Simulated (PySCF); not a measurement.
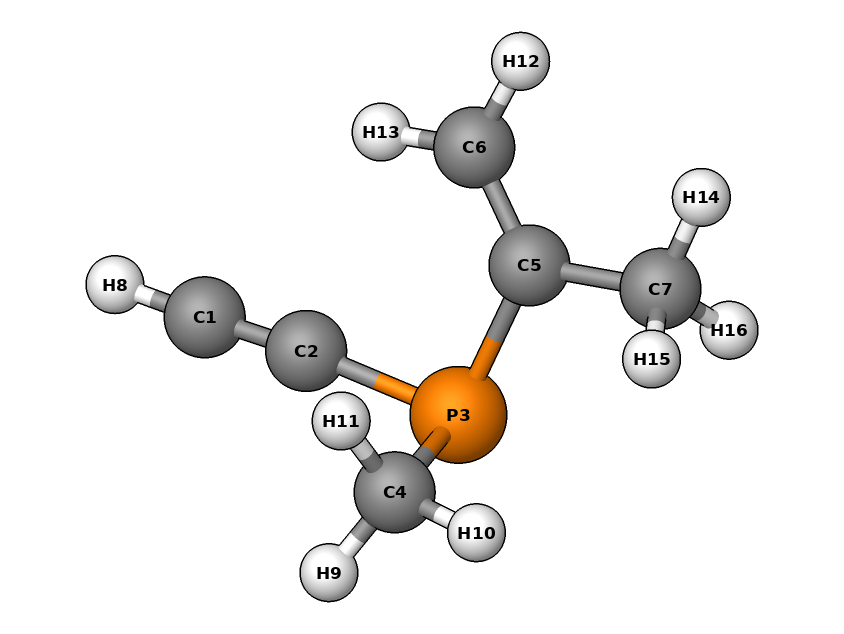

Every bond is drawn as one stick. The computed structure is the end point of a GFN2-xTB optimisation. No frequency run is at hand to confirm it as a minimum. Computed with PBE0/pcSseg-1 (PySCF 2.14.0).

**Which bond between heavy atoms has the highest Mayer bond order?**

C1–C2, 2.61, at a length of 1.203 Å.

List the Mayer bond orders of C1–C2, C2–P3, P3–C4, P3–C5, C5–C6, C5–C7 (bonds between heavy atoms, one of each equivalent set).

| bond | Mayer order | length (Å) |
| --- | --- | --- |
| C1–C2 | 2.61 | 1.203 |
| C2–P3 | 0.90 | 1.768 |
| P3–C4 | 1.02 | 1.863 |
| P3–C5 | 0.88 | 1.844 |
| C5–C6 | 1.97 | 1.324 |
| C5–C7 | 1.04 | 1.499 |

The geometry is semi-empirical. Around P such bond lengths and angles can be off by a tenth of an ångström or more and by several degrees, and values that hang on the shape move with them.

Run time: the PBE0/pcSseg-1 NMR shielding run behind this (16 atoms in its input) took 31 s of wall time on one thread of Arm Neoverse V1, with a peak memory of 0.77 GiB. The host was shared with other jobs.
